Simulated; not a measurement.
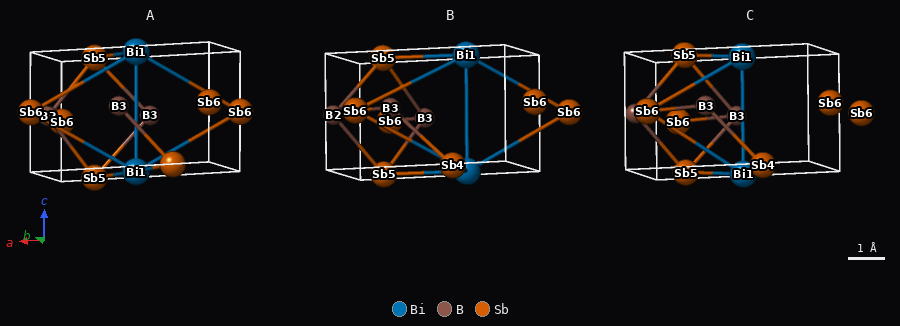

3 geometries from one relaxation of a crystal of BiB2Sb3 (built on the CeAl2Cu3-65 type type), in shuffled order. The picture is a ball-and-stick view of the cell of the calculation, seen from a free direction.

Case: shaken.

Computed with DFT, PBEsol, plane waves, PAW. (plane-wave cutoff 420 eV; k-point mesh 4 × 4 × 6; occupations fermi dirac; smearing width 0.05 eV; no spin polarisation; cell and atoms relaxed; force threshold 0.01 eV/Å; at most 120 steps)

Order the frames from highest to lowest energy.

Answer. A, C, B. They are steps 0, 5, 16, at +266 meV per atom, +134 meV per atom relative to the last. The atom that moves furthest relative to the cell is Bi1 (1.04 Å along [−1 −1 0]). By element the largest moves are Bi 1.04 Å, Sb 0.89 Å, B 0.84 Å. The volume changes by −2.4 %, with a 6.690 → 6.645 Å (−0.7 %), b 6.678 → 6.645 Å (−0.5 %), c 3.431 → 3.327 Å (−3.0 %), α 90.5° → 90.1°, β 90.7° → 90.1°, γ 122.7° → 121.0°. Near-neighbour distances that change, for instance: B3–Sb6 3.344 → 2.287 Å, B2–Sb6 3.307 → 2.287 Å, Bi1–Sb4 4.232 → 3.520 Å, Bi1–Sb5 4.152 → 3.520 Å. New near contacts form, among them: B2–Sb6 (3.31 → 2.29 Å), B3–Sb6 (3.34 → 2.29 Å). Among the angles between lasting bonds that change: Sb4–Bi1–Sb5 178.0° → 122.7°, Sb4–B3–Sb5 179.6° → 150.4°, Sb4–B3–Sb5 179.1° → 150.3°. The space group (tolerance 0.01 Å) goes from P1 (No. 1) to Cm (No. 8). Over 14 accepted moves (16 points after the start) the energy falls by 266 meV per atom. Largest force component: 0.69 eV/Å at the start, 0.0016 eV/Å at the end. Pressure: 0.76 GPa at the start and 0.00 GPa at the end. The line search rejected the trial step at point 10 of the run, counted from 0. The SCF was repeated once at an unchanged geometry on a basis and grid sized afresh for the cell, which shifted the energy by 0.2 meV per atom at most.

The PBEsol relaxation behind this (6 atoms in its input) needed 2.8 min of wall time on 2 threads of Intel Xeon Platinum 8259CL (Skylake/Cascade Lake), with a peak memory of 0.55 GiB. The command was `dft run input.yaml --threads 2 --pin off --max-ram 2211MiB --backend cpu --events-out ev --progress --plain --runs-dir out`. The host was shared with other jobs. The program was a development build.
